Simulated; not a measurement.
**Run report: SiH₆SO₃, molecular dynamics (part 1 of 3)**

SiH₆SO₃, computed with RKS PBE-D4/def2-SVP.

It belongs to a series of runs on one base structure; here: dynamics from the highest image of the converged band. Figures and captions count atoms from 1; the log counts them from 0 in places.

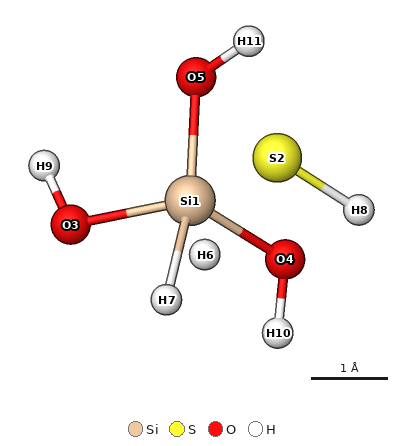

The input geometry (ball-and-stick view, seen at a tilt; atoms are numbered from 1 in the order of the input).

Input
```yaml
crystal:
  periodic: [false, false, false]
  atoms:
    - { symbol: Si, position_ang: [-0.146606, -0.327234, -0.212122] }
    - { symbol: S, position_ang: [1.568095, 1.332755, 0.800055] }
    - { symbol: O, position_ang: [-0.411913, -0.984126, -1.731073] }
    - { symbol: O, position_ang: [-1.464627, -0.037826, 0.770492] }
    - { symbol: O, position_ang: [0.717215, -1.589587, 0.471259] }
    - { symbol: H, position_ang: [0.491134, 1.435838, -0.475048] }
    - { symbol: H, position_ang: [-0.291971, 1.152014, -1.076297] }
    - { symbol: H, position_ang: [0.552389, 1.734948, 1.615165] }
    - { symbol: H, position_ang: [-0.119952, -1.917587, -1.733376] }
    - { symbol: H, position_ang: [-2.154869, 0.501595, 0.34517] }
    - { symbol: H, position_ang: [1.261107, -1.300792, 1.225874] }
basis:
  gaussian: { orbitals: def2-SVP }
hamiltonian:
  xc: pbe
  dispersion: d4
md:
  timestep: 0.5
  n_steps: 156
  ensemble: nve
  temperature: 300.0
  initial_velocities: maxwell_boltzmann
  seed: 8719
```

Machine: 2 threads of Intel Xeon @ 2.50GHz (Skylake/Cascade Lake), 16 GiB of memory available, shared host.

Run as:
```bash
dft run input.yaml --threads 2 --pin off --max-ram 3072MiB --backend cpu --events-out ev --progress --plain --runs-dir out
```

The program's output
```
Engine: dft, x86_64-unknown-linux-gnu
Functional definition: PBE
  parameter kappa = 0.804
  parameter beta = 0.06672455060314922
  exchange = pbe_x(kappa = kappa, mu = beta*pi^2/3)
  correlation = pbe_c(beta = beta)
1178 factors; their error is unknown
mean field evaluation 1: about -24914.3507 eV, gradient 8.8e1 eV
mean field evaluation 2: about -24859.3588 eV, gradient 1.8e2 eV
mean field evaluation 4: about -24927.2647 eV, gradient 1.2e1 eV
mean field evaluation 8: about -24927.6682 eV, gradient 1.1e-1 eV
mean field evaluation 16: about -24927.6036 eV, gradient 1.8e-3 eV
mean field -24927.60360271 eV, -916.0725358631 hartree, gradient 3.5e-5 eV, S^2 0.000000; 0 other end points of the search recorded, 0 dependent functions left out
the calculation of the forces begins
reference -24927.60363498 eV, -916.0725370490 hartree; 30, 30 occupied and 78, 78 virtual orbitals, 1178 factors
md step     0: t =     0.00 fs  T =   300.0 K  F+E_penalty+E_count = -24927.85747850 eV  E_kin = 0.349002 eV  conserved = -24927.50847650 eV  (29 SCF iters)
these checks for a lower state are left out or cut short: starts, cluster_reference, orbital_swaps, neighbouring_geometries, increment
1178 factors; their error is unknown
mean field -24927.60181568 eV, -916.0724701909 hartree, gradient 1.8e-5 eV, S^2 0.000000; 0 other end points of the search recorded, 0 dependent functions left out
the calculation of the forces begins
reference -24927.60184797 eV, -916.0724713774 hartree; 30, 30 occupied and 78, 78 virtual orbitals, 1178 factors
md step     1: t =     0.50 fs  T =   298.5 K  F+E_penalty+E_count = -24927.85570823 eV  E_kin = 0.347244 eV  conserved = -24927.50846432 eV  (29 SCF iters, 3 dispersion substeps)
[... from here on the SCF iterations and repeated set-up lines of each step are left out, up to the last step ...]
md step     2: t =     1.00 fs  T =   294.2 K  F+E_penalty+E_count = -24927.85067510 eV  E_kin = 0.342257 eV  conserved = -24927.50841825 eV  (30 SCF iters, 3 dispersion substeps)
md step     3: t =     1.50 fs  T =   287.8 K  F+E_penalty+E_count = -24927.84313635 eV  E_kin = 0.334781 eV  conserved = -24927.50835569 eV  (30 SCF iters, 3 dispersion substeps)
md step     4: t =     2.00 fs  T =   280.1 K  F+E_penalty+E_count = -24927.83411439 eV  E_kin = 0.325819 eV  conserved = -24927.50829575 eV  (29 SCF iters, 3 dispersion substeps)
md step     5: t =     2.50 fs  T =   271.9 K  F+E_penalty+E_count = -24927.82459428 eV  E_kin = 0.316341 eV  conserved = -24927.50825303 eV  (29 SCF iters, 3 dispersion substeps)
md step     6: t =     3.00 fs  T =   263.9 K  F+E_penalty+E_count = -24927.81528906 eV  E_kin = 0.307055 eV  conserved = -24927.50823408 eV  (29 SCF iters, 3 dispersion substeps)
md step     7: t =     3.50 fs  T =   256.4 K  F+E_penalty+E_count = -24927.80653409 eV  E_kin = 0.298298 eV  conserved = -24927.50823611 eV  (29 SCF iters, 3 dispersion substeps)
md step     8: t =     4.00 fs  T =   249.3 K  F+E_penalty+E_count = -24927.79832661 eV  E_kin = 0.290077 eV  conserved = -24927.50824932 eV  (29 SCF iters, 3 dispersion substeps)
md step     9: t =     4.50 fs  T =   242.6 K  F+E_penalty+E_count = -24927.79047917 eV  E_kin = 0.282218 eV  conserved = -24927.50826118 eV  (29 SCF iters, 3 dispersion substeps)
md step    10: t =     5.00 fs  T =   236.0 K  F+E_penalty+E_count = -24927.78282032 eV  E_kin = 0.274559 eV  conserved = -24927.50826092 eV  (29 SCF iters, 3 dispersion substeps)
md step    11: t =     5.50 fs  T =   229.6 K  F+E_penalty+E_count = -24927.77535843 eV  E_kin = 0.267113 eV  conserved = -24927.50824587 eV  (29 SCF iters, 3 dispersion substeps)
md step    12: t =     6.00 fs  T =   223.6 K  F+E_penalty+E_count = -24927.76832733 eV  E_kin = 0.260105 eV  conserved = -24927.50822226 eV  (29 SCF iters, 3 dispersion substeps)
md step    13: t =     6.50 fs  T =   218.2 K  F+E_penalty+E_count = -24927.76209347 eV  E_kin = 0.253891 eV  conserved = -24927.50820200 eV  (29 SCF iters, 3 dispersion substeps)
md step    14: t =     7.00 fs  T =   213.9 K  F+E_penalty+E_count = -24927.75698104 eV  E_kin = 0.248787 eV  conserved = -24927.50819396 eV  (29 SCF iters, 3 dispersion substeps)
md step    15: t =     7.50 fs  T =   210.5 K  F+E_penalty+E_count = -24927.75313509 eV  E_kin = 0.244937 eV  conserved = -24927.50819839 eV  (29 SCF iters, 3 dispersion substeps)
md step    16: t =     8.00 fs  T =   208.3 K  F+E_penalty+E_count = -24927.75051801 eV  E_kin = 0.242311 eV  conserved = -24927.50820694 eV  (29 SCF iters, 3 dispersion substeps)
md step    17: t =     8.50 fs  T =   207.0 K  F+E_penalty+E_count = -24927.74903974 eV  E_kin = 0.240831 eV  conserved = -24927.50820826 eV  (29 SCF iters, 3 dispersion substeps)
md step    18: t =     9.00 fs  T =   206.8 K  F+E_penalty+E_count = -24927.74872557 eV  E_kin = 0.240529 eV  conserved = -24927.50819707 eV  (29 SCF iters, 3 dispersion substeps)
md step    19: t =     9.50 fs  T =   207.7 K  F+E_penalty+E_count = -24927.74979394 eV  E_kin = 0.241616 eV  conserved = -24927.50817833 eV  (29 SCF iters, 3 dispersion substeps)
md step    20: t =    10.00 fs  T =   210.1 K  F+E_penalty+E_count = -24927.75258419 eV  E_kin = 0.244421 eV  conserved = -24927.50816361 eV  (29 SCF iters, 3 dispersion substeps)
md step    21: t =    10.50 fs  T =   214.2 K  F+E_penalty+E_count = -24927.75737601 eV  E_kin = 0.249210 eV  conserved = -24927.50816561 eV  (29 SCF iters, 3 dispersion substeps)
md step    22: t =    11.00 fs  T =   220.1 K  F+E_penalty+E_count = -24927.76419551 eV  E_kin = 0.256005 eV  conserved = -24927.50819025 eV  (29 SCF iters, 3 dispersion substeps)
md step    23: t =    11.50 fs  T =   227.3 K  F+E_penalty+E_count = -24927.77271299 eV  E_kin = 0.264478 eV  conserved = -24927.50823549 eV  (29 SCF iters, 3 dispersion substeps)
md step    24: t =    12.00 fs  T =   235.5 K  F+E_penalty+E_count = -24927.78227656 eV  E_kin = 0.273986 eV  conserved = -24927.50829014 eV  (29 SCF iters, 3 dispersion substeps)
md step    25: t =    12.50 fs  T =   243.9 K  F+E_penalty+E_count = -24927.79208297 eV  E_kin = 0.283745 eV  conserved = -24927.50833759 eV  (29 SCF iters, 3 dispersion substeps)
md step    26: t =    13.00 fs  T =   251.9 K  F+E_penalty+E_count = -24927.80143483 eV  E_kin = 0.293074 eV  conserved = -24927.50836107 eV  (29 SCF iters, 3 dispersion substeps)
md step    27: t =    13.50 fs  T =   259.3 K  F+E_penalty+E_count = -24927.81000717 eV  E_kin = 0.301659 eV  conserved = -24927.50834837 eV  (29 SCF iters, 3 dispersion substeps)
md step    28: t =    14.00 fs  T =   266.2 K  F+E_penalty+E_count = -24927.81803699 eV  E_kin = 0.309739 eV  conserved = -24927.50829785 eV  (29 SCF iters, 3 dispersion substeps)
md step    29: t =    14.50 fs  T =   273.5 K  F+E_penalty+E_count = -24927.82634752 eV  E_kin = 0.318127 eV  conserved = -24927.50822056 eV  (29 SCF iters, 3 dispersion substeps)
md step    30: t =    15.00 fs  T =   282.0 K  F+E_penalty+E_count = -24927.83616464 eV  E_kin = 0.328024 eV  conserved = -24927.50814021 eV  (29 SCF iters, 3 dispersion substeps)
md step    31: t =    15.50 fs  T =   292.8 K  F+E_penalty+E_count = -24927.84875124 eV  E_kin = 0.340668 eV  conserved = -24927.50808300 eV  (29 SCF iters, 3 dispersion substeps)
md step    32: t =    16.00 fs  T =   306.8 K  F+E_penalty+E_count = -24927.86499486 eV  E_kin = 0.356926 eV  conserved = -24927.50806902 eV  (30 SCF iters, 3 dispersion substeps)
md step    33: t =    16.50 fs  T =   324.1 K  F+E_penalty+E_count = -24927.88511210 eV  E_kin = 0.377011 eV  conserved = -24927.50810086 eV  (30 SCF iters, 3 dispersion substeps)
md step    34: t =    17.00 fs  T =   344.2 K  F+E_penalty+E_count = -24927.90860492 eV  E_kin = 0.400440 eV  conserved = -24927.50816534 eV  (31 SCF iters, 3 dispersion substeps)
md step    35: t =    17.50 fs  T =   366.4 K  F+E_penalty+E_count = -24927.93446026 eV  E_kin = 0.426218 eV  conserved = -24927.50824177 eV  (31 SCF iters, 3 dispersion substeps)
md step    36: t =    18.00 fs  T =   389.5 K  F+E_penalty+E_count = -24927.96147201 eV  E_kin = 0.453161 eV  conserved = -24927.50831130 eV  (30 SCF iters, 3 dispersion substeps)
md step    37: t =    18.50 fs  T =   412.8 K  F+E_penalty+E_count = -24927.98853514 eV  E_kin = 0.480171 eV  conserved = -24927.50836421 eV  (30 SCF iters, 3 dispersion substeps)
md step    38: t =    19.00 fs  T =   435.3 K  F+E_penalty+E_count = -24928.01481065 eV  E_kin = 0.506413 eV  conserved = -24927.50839745 eV  (30 SCF iters, 3 dispersion substeps)
md step    39: t =    19.50 fs  T =   456.7 K  F+E_penalty+E_count = -24928.03976270 eV  E_kin = 0.531348 eV  conserved = -24927.50841478 eV  (30 SCF iters, 3 dispersion substeps)
md step    40: t =    20.00 fs  T =   476.8 K  F+E_penalty+E_count = -24928.06310597 eV  E_kin = 0.554685 eV  conserved = -24927.50842072 eV  (30 SCF iters, 3 dispersion substeps)
md step    41: t =    20.50 fs  T =   495.4 K  F+E_penalty+E_count = -24928.08473467 eV  E_kin = 0.576316 eV  conserved = -24927.50841837 eV  (30 SCF iters, 3 dispersion substeps)
md step    42: t =    21.00 fs  T =   512.5 K  F+E_penalty+E_count = -24928.10467424 eV  E_kin = 0.596266 eV  conserved = -24927.50840776 eV  (30 SCF iters, 3 dispersion substeps)
md step    43: t =    21.50 fs  T =   528.4 K  F+E_penalty+E_count = -24928.12307767 eV  E_kin = 0.614690 eV  conserved = -24927.50838771 eV  (30 SCF iters, 3 dispersion substeps)
md step    44: t =    22.00 fs  T =   543.2 K  F+E_penalty+E_count = -24928.14025564 eV  E_kin = 0.631901 eV  conserved = -24927.50835505 eV  (30 SCF iters, 3 dispersion substeps)
md step    45: t =    22.50 fs  T =   557.4 K  F+E_penalty+E_count = -24928.15672316 eV  E_kin = 0.648415 eV  conserved = -24927.50830828 eV  (29 SCF iters, 3 dispersion substeps)
md step    46: t =    23.00 fs  T =   571.6 K  F+E_penalty+E_count = -24928.17321657 eV  E_kin = 0.664965 eV  conserved = -24927.50825154 eV  (28 SCF iters, 3 dispersion substeps)
md step    47: t =    23.50 fs  T =   586.6 K  F+E_penalty+E_count = -24928.19063159 eV  E_kin = 0.682437 eV  conserved = -24927.50819436 eV  (28 SCF iters, 3 dispersion substeps)
md step    48: t =    24.00 fs  T =   603.2 K  F+E_penalty+E_count = -24928.20986625 eV  E_kin = 0.701715 eV  conserved = -24927.50815087 eV  (28 SCF iters, 3 dispersion substeps)
md step    49: t =    24.50 fs  T =   621.9 K  F+E_penalty+E_count = -24928.23160029 eV  E_kin = 0.723467 eV  conserved = -24927.50813296 eV  (28 SCF iters, 3 dispersion substeps)
md step    50: t =    25.00 fs  T =   642.9 K  F+E_penalty+E_count = -24928.25611290 eV  E_kin = 0.747969 eV  conserved = -24927.50814353 eV  (28 SCF iters, 3 dispersion substeps)
md step    51: t =    25.50 fs  T =   666.2 K  F+E_penalty+E_count = -24928.28324358 eV  E_kin = 0.775070 eV  conserved = -24927.50817363 eV  (28 SCF iters, 3 dispersion substeps)
md step    52: t =    26.00 fs  T =   691.4 K  F+E_penalty+E_count = -24928.31253116 eV  E_kin = 0.804323 eV  conserved = -24927.50820794 eV  (28 SCF iters, 3 dispersion substeps)
md step    53: t =    26.50 fs  T =   717.9 K  F+E_penalty+E_count = -24928.34345160 eV  E_kin = 0.835218 eV  conserved = -24927.50823404 eV  (28 SCF iters, 3 dispersion substeps)
md step    54: t =    27.00 fs  T =   745.6 K  F+E_penalty+E_count = -24928.37561412 eV  E_kin = 0.867365 eV  conserved = -24927.50824937 eV  (28 SCF iters, 3 dispersion substeps)
md step    55: t =    27.50 fs  T =   774.1 K  F+E_penalty+E_count = -24928.40880810 eV  E_kin = 0.900546 eV  conserved = -24927.50826164 eV  (28 SCF iters, 3 dispersion substeps)
md step    56: t =    28.00 fs  T =   803.4 K  F+E_penalty+E_count = -24928.44289035 eV  E_kin = 0.934606 eV  conserved = -24927.50828389 eV  (28 SCF iters, 3 dispersion substeps)
md step    57: t =    28.50 fs  T =   833.2 K  F+E_penalty+E_count = -24928.47759203 eV  E_kin = 0.969266 eV  conserved = -24927.50832622 eV  (28 SCF iters, 3 dispersion substeps)
md step    58: t =    29.00 fs  T =   863.0 K  F+E_penalty+E_count = -24928.51236353 eV  E_kin = 1.003974 eV  conserved = -24927.50838909 eV  (28 SCF iters, 3 dispersion substeps)
md step    59: t =    29.50 fs  T =   892.2 K  F+E_penalty+E_count = -24928.54635682 eV  E_kin = 1.037895 eV  conserved = -24927.50846170 eV  (28 SCF iters, 3 dispersion substeps)
md step    60: t =    30.00 fs  T =   919.8 K  F+E_penalty+E_count = -24928.57858535 eV  E_kin = 1.070061 eV  conserved = -24927.50852474 eV  (28 SCF iters, 3 dispersion substeps)
md step    61: t =    30.50 fs  T =   945.3 K  F+E_penalty+E_count = -24928.60822827 eV  E_kin = 1.099675 eV  conserved = -24927.50855376 eV  (28 SCF iters, 3 dispersion substeps)
md step    62: t =    31.00 fs  T =   968.3 K  F+E_penalty+E_count = -24928.63499056 eV  E_kin = 1.126460 eV  conserved = -24927.50853043 eV  (28 SCF iters, 3 dispersion substeps)
md step    63: t =    31.50 fs  T =   989.3 K  F+E_penalty+E_count = -24928.65937043 eV  E_kin = 1.150918 eV  conserved = -24927.50845217 eV  (28 SCF iters, 3 dispersion substeps)
md step    64: t =    32.00 fs  T =  1009.5 K  F+E_penalty+E_count = -24928.68269001 eV  E_kin = 1.174353 eV  conserved = -24927.50833696 eV  (28 SCF iters, 3 dispersion substeps)
md step    65: t =    32.50 fs  T =  1030.3 K  F+E_penalty+E_count = -24928.70680761 eV  E_kin = 1.198586 eV  conserved = -24927.50822151 eV  (28 SCF iters, 3 dispersion substeps)
md step    66: t =    33.00 fs  T =  1053.3 K  F+E_penalty+E_count = -24928.73355127 eV  E_kin = 1.225403 eV  conserved = -24927.50814867 eV  (28 SCF iters, 3 dispersion substeps)
md step    67: t =    33.50 fs  T =  1079.6 K  F+E_penalty+E_count = -24928.76406544 eV  E_kin = 1.255916 eV  conserved = -24927.50814951 eV  (28 SCF iters, 3 dispersion substeps)
md step    68: t =    34.00 fs  T =  1109.0 K  F+E_penalty+E_count = -24928.79834349 eV  E_kin = 1.290115 eV  conserved = -24927.50822885 eV  (28 SCF iters, 3 dispersion substeps)
md step    69: t =    34.50 fs  T =  1140.5 K  F+E_penalty+E_count = -24928.83515944 eV  E_kin = 1.326797 eV  conserved = -24927.50836260 eV  (27 SCF iters, 3 dispersion substeps)
md step    70: t =    35.00 fs  T =  1172.4 K  F+E_penalty+E_count = -24928.87242866 eV  E_kin = 1.363917 eV  conserved = -24927.50851146 eV  (28 SCF iters, 3 dispersion substeps)
md step    71: t =    35.50 fs  T =  1202.7 K  F+E_penalty+E_count = -24928.90781621 eV  E_kin = 1.399179 eV  conserved = -24927.50863699 eV  (28 SCF iters, 3 dispersion substeps)
md step    72: t =    36.00 fs  T =  1229.8 K  F+E_penalty+E_count = -24928.93933414 eV  E_kin = 1.430619 eV  conserved = -24927.50871557 eV  (28 SCF iters, 3 dispersion substeps)
```

Time and hardware: the PBE-D4/def2-SVP dynamics run behind this (11 atoms in its input) took 5.8 min of wall time on 2 threads of Intel Xeon Platinum 8259CL (Skylake/Cascade Lake). The machine was shared, and the program was a development build.
